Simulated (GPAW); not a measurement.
## 1T-ZrSe2 monolayer in an electric field

Wanted: the out-of-plane polarisability of 1T-ZrSe2 monolayer.

Main program and level: GPAW 26.7.0; GPAW, PAW setups; layer in a repeated cell with vacuum, relaxation of atoms and in-plane cell, in the first sound run; inputs show where later runs differ.

## (1) The starting structure

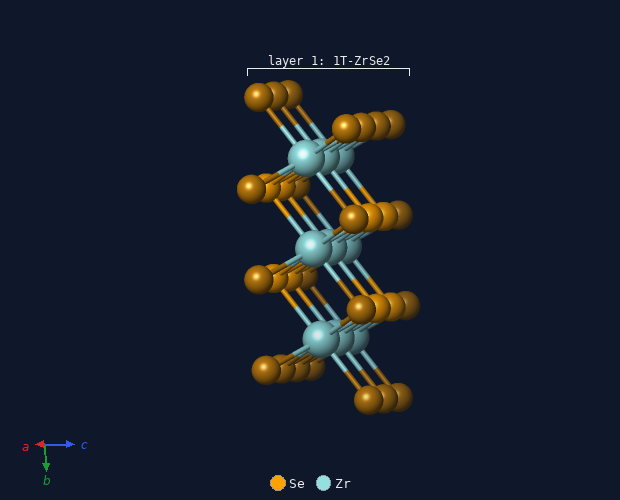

Start, viewed from the side, with the c axis across the page; selenium orange, zirconium light teal. 2×2×1 cells are drawn. Some periodic images of atoms are drawn too.

The cell holds 3 atoms: 2 Se and 1 Zr. Cell: a = 3.800 Å, b = 3.800 Å, c = 21.463 Å, α = 90.0°, β = 90.0°, γ = 120.0°. Vacuum lies along c.

## (2) Relaxation

The atoms are relaxed first, since the surface dipole, and with it the work function, follows the positions of the outer layers.

The input, run.py:

```python
import json
import numpy as np
from ase import Atoms
from ase.filters import FrechetCellFilter
from ase.optimize import BFGS
from gpaw import GPAW, PW

slab = Atoms(
    ['Se', 'Zr', 'Se'],
    positions=[
        [1.90000, 1.09697, 9.00000],
        [0.00000, 0.00000, 10.73167],
        [-0.00000, 2.19393, 12.46335]],
    cell=[[3.8, 0.0, 0.0], [-1.9, 3.2909, 0.0], [0.0, 0.0, 21.4633]],
    pbc=[True, True, True])

slab.calc = GPAW(mode=PW(600), xc='PBE', kpts={'size': (9, 9, 1), 'gamma': True},
                 occupations={'name': 'fermi-dirac', 'width': 0.05}, nbands='160%',
                 convergence={'density': 1e-05}, maxiter=200,
                 symmetry={'tolerance': 1e-3}, txt='slab.txt')
result = {}
# The in-plane cell is free; stress needs a cell that repeats along all three vectors
path = []
opt = BFGS(FrechetCellFilter(slab, mask=[1, 1, 0, 0, 0, 1]), maxstep=0.2)
opt.attach(lambda: path.append((slab.get_potential_energy(), slab.positions.tolist(), slab.get_forces().tolist())))
result['relaxed'] = bool(opt.run(fmax=0.02, steps=45))
result['path'] = path
result['cell'] = slab.cell.tolist()
print('in-plane lattice', slab.cell.cellpar().round(4)[[0, 1, 5]])
energy = slab.get_potential_energy()
fermi = slab.calc.get_fermi_level()
v = slab.calc.get_electrostatic_potential().mean((0, 1)) - fermi
n = slab.calc.get_pseudo_density().mean((0, 1))
L = slab.cell[2, 2]
z = np.arange(len(v)) * L / len(v)
low, high = slab.positions[:, 2].min(), slab.positions[:, 2].max()
below, above = np.interp([low - 6.8, high + 6.8], z, v)
slopes = [np.interp(x, z, np.gradient(v, z)) for x in (low - 6.8, high + 6.8)]
eps = np.array([[slab.calc.get_eigenvalues(k, s) for k in range(len(slab.calc.get_ibz_k_points()))]
                for s in range(slab.calc.get_number_of_spins())]) - fermi
top, bottom = eps[eps < 0].max(), eps[eps > 0].min()
dipole = slab.get_dipole_moment()[2]
print(f'energy {energy:.4f} eV, Fermi level {fermi:.4f} eV, dipole {dipole:.5f} e A')
print(f'potential 6.8 A off the faces, from the Fermi level: lower {below:.4f} eV, upper {above:.4f} eV')
print(f'slope of the potential there: lower {slopes[0]:.5f}, upper {slopes[1]:.5f} eV/A')
print(f'nearest levels on the mesh: {top:.4f} and {bottom:.4f} eV')
print('magnetic moment', round(slab.get_magnetic_moment(), 3))
result.update(energy=energy, fermi=fermi, dipole=dipole, below=below, above=above, slopes=slopes, edges=[top, bottom],
              z=z.tolist(), v=v.tolist(), n=n.tolist(), positions=slab.positions.tolist(),
              forces=slab.get_forces(apply_constraint=False).tolist(), moments=slab.get_magnetic_moments().tolist())
json.dump(result, open('result.json', 'w'))
```

Run with:

```sh
OMP_NUM_THREADS=1 OPENBLAS_NUM_THREADS=1 python run.py
```

The log of the run:

```text
Step          Energy          fmax
BFGS:    0      -18.265250        1.354506
BFGS:    1      -18.326796        1.158989
BFGS:    2      -18.456515        0.410028
BFGS:    3      -18.462254        0.234415
BFGS:    4      -18.465259        0.184159
BFGS:    5      -18.477481        0.119126
BFGS:    6      -18.479008        0.044534
BFGS:    7      -18.479211        0.004039
in-plane lattice [  3.7961   3.7961 120.    ]
energy -18.4791 eV, Fermi level -2.1634 eV, dipole 0.00067 e A
potential 6.8 A off the faces, from the Fermi level: lower 5.3926 eV, upper 5.3909 eV
slope of the potential there: lower 0.00033, upper 0.00036 eV/A
nearest levels on the mesh: -0.2327 and 0.2903 eV
magnetic moment 0.0
```

The job ended after 4.4 min (1 thread of Arm Neoverse V2, shared host; peak memory 0.38 GiB).

Numbers from this step:

```yaml
dipole_along_the_normal: 6.74e-4 e·Å
levels_nearest_the_fermi_level_on_the_mesh: -0.2327, 0.2903 eV from the Fermi level
```

Table of electrostatic potential energy of an electron (without an applied field's), less the Fermi level, planar mean by z:

| z (Å) | electrostatic potential energy of an electron (without an applied field's), less the Fermi level, planar mean (eV) |
| --- | --- |
| 0 | 5.39 |
| 2 | 5.39 |
| 4 | 5.39 |
| 6 | 5.39 |
| 8 | 4.09 |
| 10 | -5.56 |
| 12 | -10.0 |
| 14 | 5.13 |
| 16 | 5.39 |
| 18 | 5.39 |
| 20 | 5.39 |

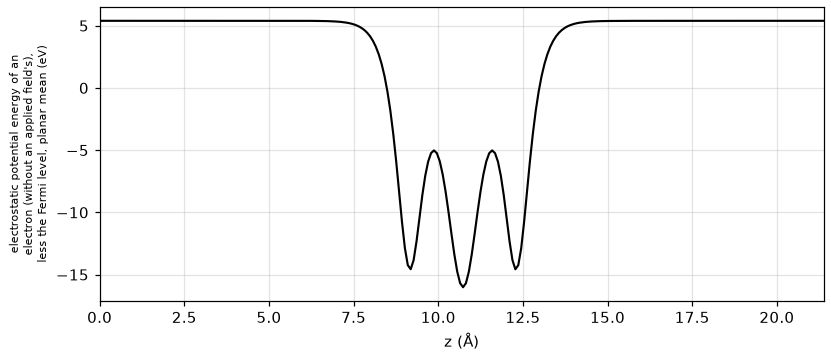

Electrostatic potential energy of an electron (without an applied field's), less the Fermi level, planar mean, plotted against z.

The pseudo valence density, planar mean oscillates, so the rows of the table below give means over windows of 1 Å about each position, cut where the curve ends. Its maxima inside the range that stand out by 2 % of the span (Å: e/Å³): 8.8: 0.303, 9.6: 0.368, 10.8: 0.848, 11.8: 0.368, 12.7: 0.303. Its minima: 9.1: 0.183, 10.0: 0.351, 11.5: 0.351, 12.4: 0.183.

Table of pseudo valence density, planar mean by z; means over each step:

| z (Å) | pseudo valence density, planar mean (e/Å³) |
| --- | --- |
| 5 | 1.1e-5 |
| 6 | 2.3e-4 |
| 7 | 0.00478 |
| 8 | 0.0866 |
| 9 | 0.258 |
| 10 | 0.427 |
| 11 | 0.633 |
| 12 | 0.299 |
| 13 | 0.195 |
| 14 | 0.0196 |
| 15 | 9.3e-4 |
| 16 | 4.6e-5 |

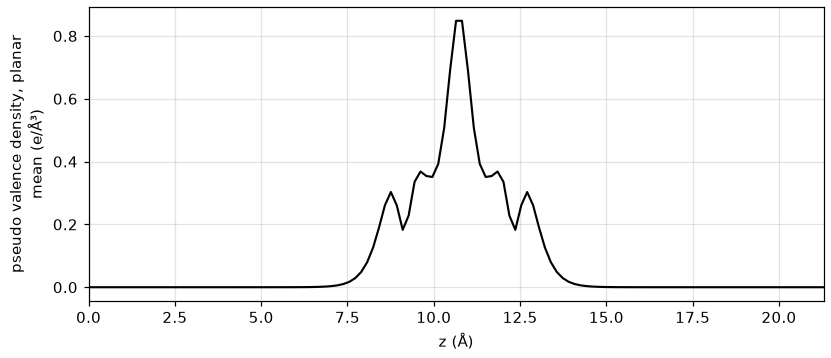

Pseudo valence density, planar mean, plotted against z.

The relaxation lowered the energy of the cell by 0.216 eV (energies extrapolated to zero smearing; the optimiser's log prints free energies). The largest force left on a free atom is 0.0020 eV/Å.

## (3) Plane waves, PBE

With the geometry fixed, the planar mean of the potential gives the vacuum level on each side.

This step: GPAW, PAW setups; slab in vacuum (GPAW 26.7.0).

The cell differs from the one that the last finished run ended in (c 21.463 → 21.162 Å).

run.py, as its differences from that of step 2:

```diff
@@ -3,4 +3,2 @@
 from ase import Atoms
-from ase.filters import FrechetCellFilter
-from ase.optimize import BFGS
 from gpaw import GPAW, PW
@@ -10,21 +8,14 @@
     positions=[
-        [1.90000, 1.09697, 9.00000],
-        [0.00000, 0.00000, 10.73167],
-        [-0.00000, 2.19393, 12.46335]],
-    cell=[[3.8, 0.0, 0.0], [-1.9, 3.2909, 0.0], [0.0, 0.0, 21.4633]],
-    pbc=[True, True, True])
+        [1.89804, 1.09584, 9.00000],
+        [0.00000, -0.00000, 10.58106],
+        [-0.00000, 2.19166, 12.16214]],
+    cell=[[3.79607, -0.0, 0.0], [-1.89804, 3.2875, 0.0], [0.0, 0.0, 21.1621]],
+    pbc=[True, True, False])
 
-slab.calc = GPAW(mode=PW(600), xc='PBE', kpts={'size': (9, 9, 1), 'gamma': True},
+slab.calc = GPAW(mode=PW(400), xc='PBE', kpts={'size': (9, 9, 1), 'gamma': True},
                  occupations={'name': 'fermi-dirac', 'width': 0.05}, nbands='160%',
                  convergence={'density': 1e-05}, maxiter=200,
+                 poissonsolver={'dipolelayer': 'xy'},
                  symmetry={'tolerance': 1e-3}, txt='slab.txt')
 result = {}
-# The in-plane cell is free; stress needs a cell that repeats along all three vectors
-path = []
-opt = BFGS(FrechetCellFilter(slab, mask=[1, 1, 0, 0, 0, 1]), maxstep=0.2)
-opt.attach(lambda: path.append((slab.get_potential_energy(), slab.positions.tolist(), slab.get_forces().tolist())))
-result['relaxed'] = bool(opt.run(fmax=0.02, steps=45))
-result['path'] = path
-result['cell'] = slab.cell.tolist()
-print('in-plane lattice', slab.cell.cellpar().round(4)[[0, 1, 5]])
 energy = slab.get_potential_energy()
```

The log of the run:

```text
energy -18.3943 eV, Fermi level -2.1187 eV, dipole 0.00052 e A
potential 6.8 A off the faces, from the Fermi level: lower 5.3959 eV, upper 5.3906 eV
slope of the potential there: lower -0.00002, upper 0.00002 eV/A
nearest levels on the mesh: -0.2324 and 0.2900 eV
magnetic moment 0.0
```

Wall time 19 s (1 thread); peak memory 0.2 GiB.

This step gave:

* dipole along the normal: 5.22e-4 e·Å
* levels nearest the Fermi level on the mesh: -0.2324, 0.2900 eV from the Fermi level
* upper work function: 5.391 eV
* lower work function: 5.396 eV
* upper ionisation energy: 5.623 eV

The electrostatic potential energy of an electron (without an applied field's), less the Fermi level, planar mean by z:

| z (Å) | electrostatic potential energy of an electron (without an applied field's), less the Fermi level, planar mean (eV) |
| --- | --- |
| 0 | 5.39 |
| 2 | 5.40 |
| 4 | 5.40 |
| 6 | 5.39 |
| 8 | 3.34 |
| 10 | -7.30 |
| 12 | -13.1 |
| 14 | 5.23 |
| 16 | 5.39 |
| 18 | 5.39 |
| 20 | 5.39 |

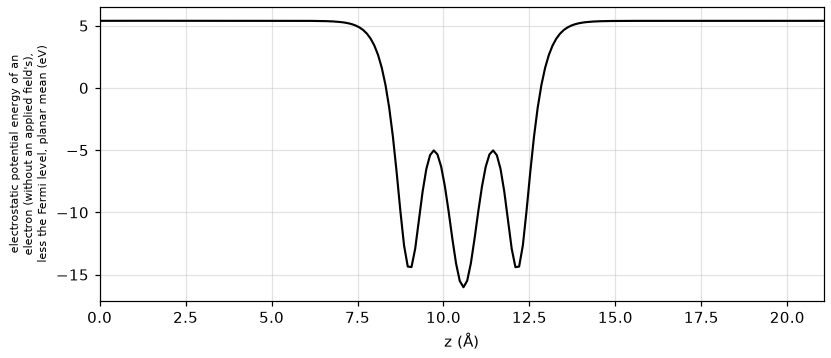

Electrostatic potential energy of an electron (without an applied field's), less the Fermi level, planar mean, plotted against z.

The pseudo valence density, planar mean oscillates, so the rows of the table below give means over windows of 2 Å about each position, cut where the curve ends. Its maxima inside the range that stand out by 2 % of the span (Å: e/Å³): 8.6: 0.303, 9.5: 0.367, 10.6: 0.872, 11.7: 0.367, 12.5: 0.303. Its minima: 9.1: 0.199, 9.7: 0.349, 11.4: 0.349, 12.1: 0.199.

Pseudo valence density, planar mean against z; means over each step:

| z (Å) | pseudo valence density, planar mean (e/Å³) |
| --- | --- |
| 4 | 2.3e-6 |
| 6 | 8.9e-4 |
| 8 | 0.127 |
| 10 | 0.503 |
| 12 | 0.302 |
| 14 | 0.0283 |
| 16 | 7.1e-5 |

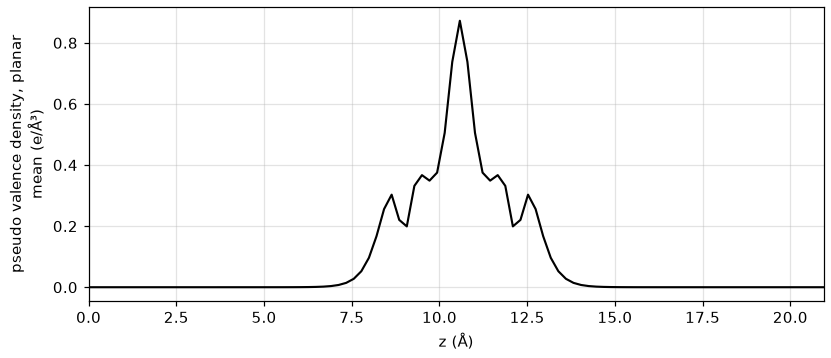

Pseudo valence density, planar mean against z.

The layer is gapped, so the Fermi level lies somewhere inside the gap, set by smearing and numerics, and these work functions are no property of the material; the band edges below the vacuum level are. The potential is flat to 2.3e-5 eV/Å where it is read, so the vacuum is wide enough.

## (4) In a field

A uniform field along the normal polarises the slab; the atoms stay fixed, so this is the electronic response alone.

run.py, as its differences from that of step 3:

```diff
@@ -4,2 +4,3 @@
 from gpaw import GPAW, PW
+from gpaw.external import ConstantElectricField
 
@@ -18,2 +19,3 @@
                  poissonsolver={'dipolelayer': 'xy'},
+                 external=ConstantElectricField(-0.2, [0, 0, 1]),
                  symmetry={'tolerance': 1e-3}, txt='slab.txt')
```

The log of the run:

```text
energy -18.4015 eV, Fermi level -2.1204 eV, dipole -0.07208 e A
potential 6.8 A off the faces, from the Fermi level: lower 4.8730 eV, upper 5.9182 eV
slope of the potential there: lower -0.00002, upper 0.00002 eV/A
nearest levels on the mesh: -0.2324 and 0.2900 eV
magnetic moment 0.0
```

Wall time 61 s (1 thread); peak memory 0.29 GiB.

Numbers from this step:

| Property | Result |
| --- | --- |
| dipole along the normal | -0.07208 e·Å |
| potential below the slab, the applied field's own ramp left out | 4.873 eV from the Fermi level |
| potential above the slab, the applied field's own ramp left out | 5.918 eV from the Fermi level |

The electrostatic potential energy of an electron (without an applied field's), less the Fermi level, planar mean by z:

| z (Å) | electrostatic potential energy of an electron (without an applied field's), less the Fermi level, planar mean (eV) |
| --- | --- |
| 0 | 5.40 |
| 2 | 4.87 |
| 4 | 4.87 |
| 6 | 4.87 |
| 8 | 2.87 |
| 10 | -7.41 |
| 12 | -12.9 |
| 14 | 5.74 |
| 16 | 5.92 |
| 18 | 5.92 |
| 20 | 5.92 |

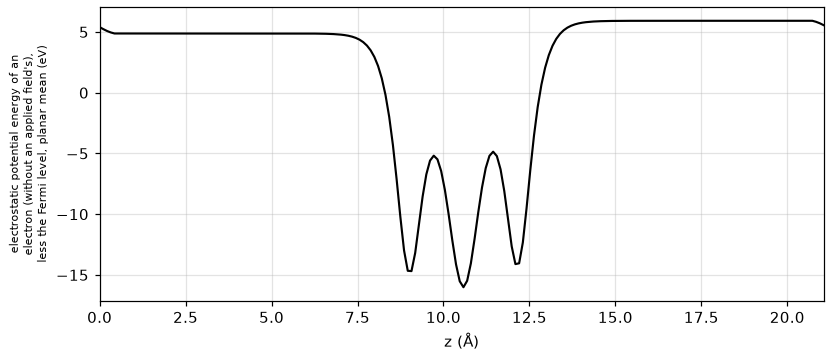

Electrostatic potential energy of an electron (without an applied field's), less the Fermi level, planar mean, plotted against z.

Force by atom:

| atom | x (eV/Å) | y (eV/Å) | z (eV/Å) | size |
| --- | --- | --- | --- | --- |
| Se1 | 0.0000 | -0.0001 | 0.0335 | 0.0335 |
| Zr2 | 0.0000 | 0.0000 | -0.0655 | 0.0655 |
| Se3 | 0.0000 | 0.0001 | 0.0319 | 0.0319 |

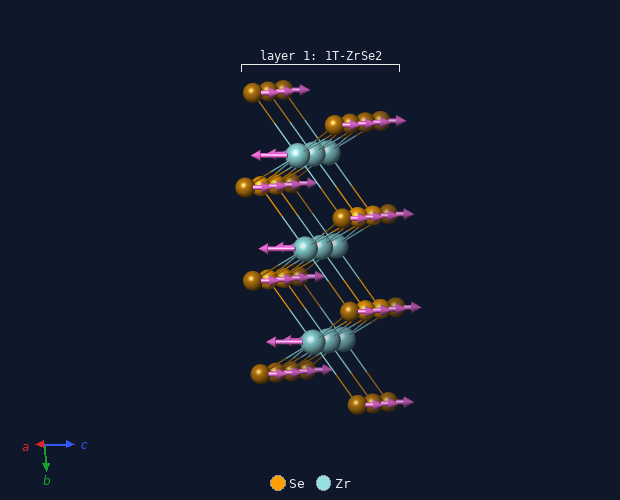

Force as arrows, the longest 0.0655 eV/Å. 2×2×1 cells are drawn. Some periodic images of atoms are drawn too.

The dipole is now -0.0721 e Å, against 5.2e-4 in the run without a field.

## (5) In a field

run.py, as its differences from that of step 4:

```diff
@@ -19,3 +19,3 @@
                  poissonsolver={'dipolelayer': 'xy'},
-                 external=ConstantElectricField(-0.2, [0, 0, 1]),
+                 external=ConstantElectricField(-0.1, [0, 0, 1]),
                  symmetry={'tolerance': 1e-3}, txt='slab.txt')
```

The log of the run:

```text
energy -18.3961 eV, Fermi level -2.1191 eV, dipole -0.03604 e A
potential 6.8 A off the faces, from the Fermi level: lower 5.1326 eV, upper 5.6551 eV
slope of the potential there: lower -0.00002, upper 0.00002 eV/A
nearest levels on the mesh: -0.2324 and 0.2900 eV
magnetic moment 0.0
```

It took 63 s on 1 thread; peak memory 0.29 GiB.

Numbers from this step:

```yaml
dipole_along_the_normal: -0.03604 e·Å
potential_below_the_slab_the_applied_field_s_own_ramp_left_out: 5.133 eV from the Fermi level
potential_above_the_slab_the_applied_field_s_own_ramp_left_out: 5.655 eV from the Fermi level
```

The electrostatic potential energy of an electron (without an applied field's), less the Fermi level, planar mean by z:

| z (Å) | electrostatic potential energy of an electron (without an applied field's), less the Fermi level, planar mean (eV) |
| --- | --- |
| 0 | 5.39 |
| 2 | 5.13 |
| 4 | 5.13 |
| 6 | 5.13 |
| 8 | 3.10 |
| 10 | -7.36 |
| 12 | -13.0 |
| 14 | 5.49 |
| 16 | 5.65 |
| 18 | 5.66 |
| 20 | 5.66 |

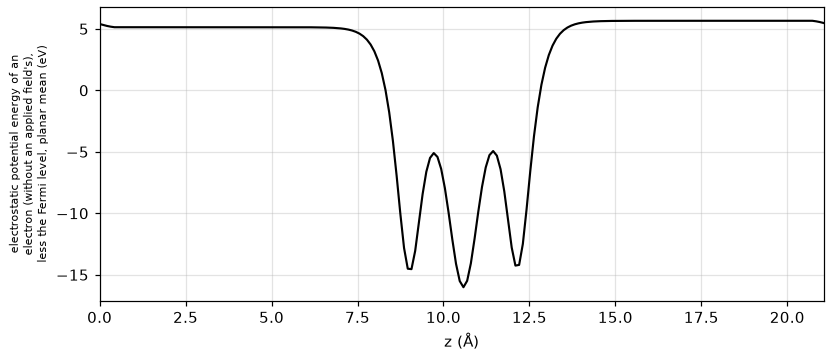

Electrostatic potential energy of an electron (without an applied field's), less the Fermi level, planar mean, plotted against z.

The dipole is now -0.0360 e Å, against 5.2e-4 in the run without a field.

## (6) Field on

run.py, as its differences from that of step 5:

```diff
@@ -19,3 +19,3 @@
                  poissonsolver={'dipolelayer': 'xy'},
-                 external=ConstantElectricField(-0.1, [0, 0, 1]),
+                 external=ConstantElectricField(-0.05, [0, 0, 1]),
                  symmetry={'tolerance': 1e-3}, txt='slab.txt')
```

The log of the run:

```text
energy -18.3947 eV, Fermi level -2.1188 eV, dipole -0.01802 e A
potential 6.8 A off the faces, from the Fermi level: lower 5.2627 eV, upper 5.5240 eV
slope of the potential there: lower -0.00002, upper 0.00002 eV/A
nearest levels on the mesh: -0.2324 and 0.2900 eV
magnetic moment 0.0
```

The job ended after 61 s (1 thread; peak memory 0.29 GiB).

Table of electrostatic potential energy of an electron (without an applied field's), less the Fermi level, planar mean by z:

| z (Å) | electrostatic potential energy of an electron (without an applied field's), less the Fermi level, planar mean (eV) |
| --- | --- |
| 0 | 5.39 |
| 1 | 5.26 |
| 2 | 5.26 |
| 3 | 5.26 |
| 4 | 5.26 |
| 5 | 5.26 |
| 6 | 5.26 |
| 7 | 5.17 |
| 8 | 3.22 |
| 9 | -14.4 |
| 10 | -7.33 |
| 11 | -10.2 |
| 12 | -13.1 |
| 13 | 2.14 |
| 14 | 5.36 |
| 15 | 5.52 |
| 16 | 5.52 |
| 17 | 5.52 |
| 18 | 5.52 |
| 19 | 5.52 |
| 20 | 5.52 |
| 21 | 5.45 |

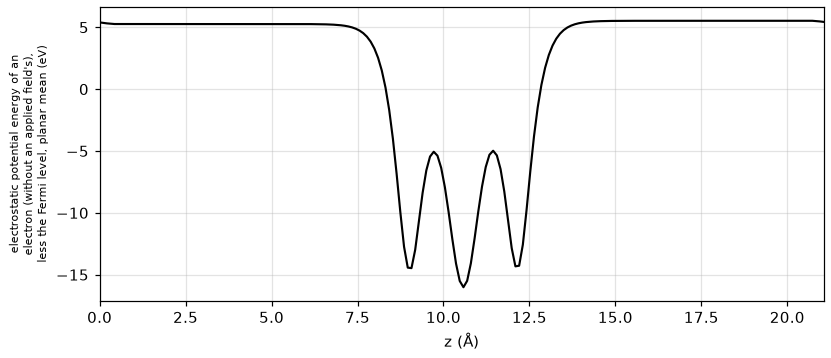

Electrostatic potential energy of an electron (without an applied field's), less the Fermi level, planar mean against z.

## (7) In a field

run.py, as its differences from that of step 6:

```diff
@@ -19,3 +19,3 @@
                  poissonsolver={'dipolelayer': 'xy'},
-                 external=ConstantElectricField(-0.05, [0, 0, 1]),
+                 external=ConstantElectricField(0.05, [0, 0, 1]),
                  symmetry={'tolerance': 1e-3}, txt='slab.txt')
```

The log of the run:

```text
energy -18.3947 eV, Fermi level -2.1188 eV, dipole 0.01801 e A
potential 6.8 A off the faces, from the Fermi level: lower 5.5240 eV, upper 5.2628 eV
slope of the potential there: lower -0.00002, upper 0.00002 eV/A
nearest levels on the mesh: -0.2324 and 0.2900 eV
magnetic moment 0.0
```

Run time: 61 s. Hardware: 1 thread; peak memory 0.29 GiB.

## (8) In a field

run.py, as its differences from that of step 7:

```diff
@@ -19,3 +19,3 @@
                  poissonsolver={'dipolelayer': 'xy'},
-                 external=ConstantElectricField(0.05, [0, 0, 1]),
+                 external=ConstantElectricField(0.1, [0, 0, 1]),
                  symmetry={'tolerance': 1e-3}, txt='slab.txt')
```

The log of the run:

```text
energy -18.3961 eV, Fermi level -2.1191 eV, dipole 0.03603 e A
potential 6.8 A off the faces, from the Fermi level: lower 5.6550 eV, upper 5.1326 eV
slope of the potential there: lower -0.00002, upper 0.00002 eV/A
nearest levels on the mesh: -0.2324 and 0.2900 eV
magnetic moment 0.0
```

Run time: 61 s. Hardware: 1 thread; peak memory 0.29 GiB.

The dipole is now 0.0360 e Å, against 5.2e-4 in the run without a field.

## (9) Field on

run.py, as its differences from that of step 8:

```diff
@@ -19,3 +19,3 @@
                  poissonsolver={'dipolelayer': 'xy'},
-                 external=ConstantElectricField(0.1, [0, 0, 1]),
+                 external=ConstantElectricField(0.2, [0, 0, 1]),
                  symmetry={'tolerance': 1e-3}, txt='slab.txt')
```

The log of the run:

```text
energy -18.4015 eV, Fermi level -2.1204 eV, dipole 0.07208 e A
potential 6.8 A off the faces, from the Fermi level: lower 5.9182 eV, upper 4.8731 eV
slope of the potential there: lower -0.00002, upper 0.00002 eV/A
nearest levels on the mesh: -0.2324 and 0.2900 eV
magnetic moment 0.0
```

The job ended after 60 s (1 thread; peak memory 0.29 GiB).

The dipole is now 0.0721 e Å, against 5.2e-4 in the run without a field.

(Part 1 of 2 ends here.)

[Logs are printed without paths, hosts, clocks, repeated set-up lines and the standing remarks that a program may print on its own settings, such as how far it seeks lower states.]

[Hosts, paths, dates, database ids (printed as entryN), source tags and the programs' standing remarks are cut or masked in the printed files.]
